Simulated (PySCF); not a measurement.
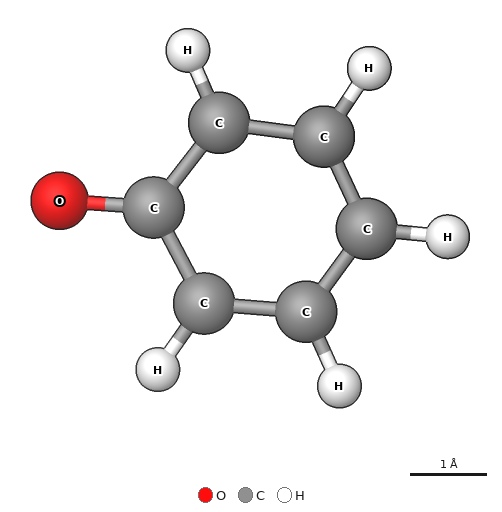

This is the input geometry for a relaxation of C$_{6}$H$_{5}$O (charge −1). A ball-and-stick model, seen face on.

The start comes from GFN2-xTB. Its atoms were then displaced at random by about 0.01 Å.

Method: PBE0-D3(BJ)/def2-TZVP geometry optimisation, gas phase (PySCF).

```xyz
12

O    -1.8141   -2.0076    0.0738
C    -0.9838   -1.0614    0.0341
C    -1.3522    0.3287    0.0164
C    -0.3597    1.3333   -0.0158
C     0.9639    1.0377   -0.0510
C     1.3531   -0.2846   -0.0331
C     0.4422   -1.3051    0.0058
H    -2.3730    0.5859    0.0430
H    -0.7168    2.3775    0.0001
H     1.7012    1.8380   -0.0586
H     2.4106   -0.5339   -0.0435
H     0.7684   -2.3367    0.0199
```

Question: What does the optimiser find from here?

Answer: Over 8 geometry steps the energy falls by 2.28 kcal/mol. The atom that moves furthest after the best rigid fit is C5 (0.030 Å). Largest moves by element: C 0.030 Å, O 0.027 Å, H 0.026 Å. Among the contacts that change: C4–C5 1.357 → 1.396 Å, C3–H8 1.053 → 1.087 Å, C3–C4 1.413 → 1.380 Å, C5–C6 1.379 → 1.396 Å. Among the angles between lasting bonds that change: C3–C4–H9 116.4° → 119.0°, C2–C3–C4 120.5° → 122.8°, C5–C4–H9 121.5° → 119.2°. Cost: 12 min on 2 threads of Intel(R) Xeon(R) Processor @ 2.50GHz, with other jobs on the host.

Final geometry:

```xyz
12

O    -1.8369   -1.9938    0.0678
C    -0.9829   -1.0698    0.0360
C    -1.3314    0.3279    0.0249
C    -0.3862    1.3335   -0.0100
C     0.9816    1.0565   -0.0359
C     1.3654   -0.2856   -0.0279
C     0.4375   -1.3072    0.0076
H    -2.3916    0.5677    0.0448
H    -0.7192    2.3710   -0.0153
H     1.7175    1.8530   -0.0671
H     2.4257   -0.5359   -0.0478
H     0.7601   -2.3455    0.0138
```

Limits of the set-up: the basis has no diffuse functions, which an anion needs.
